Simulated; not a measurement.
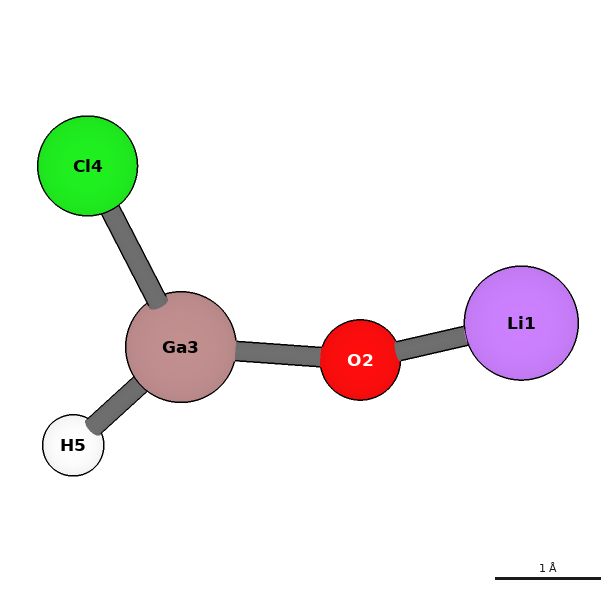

Computed geometry: PBE0-D4/def2-TZVP optimisation. No frequency run is at hand to confirm it as a minimum.

What is the geometry at Ga3?

Answer. Ga3 has 3 neighbours (O2 at 1.72, Cl4 at 2.19, H5 at 1.55 Å); the arrangement is trigonal planar.

Time and hardware: the PBE0-D4/def2-TZVP relaxation behind this (5 atoms in its input) took 20 s of wall time on 2 threads of Intel Xeon 6975P-C. The host was shared with other jobs. The program was a development build.
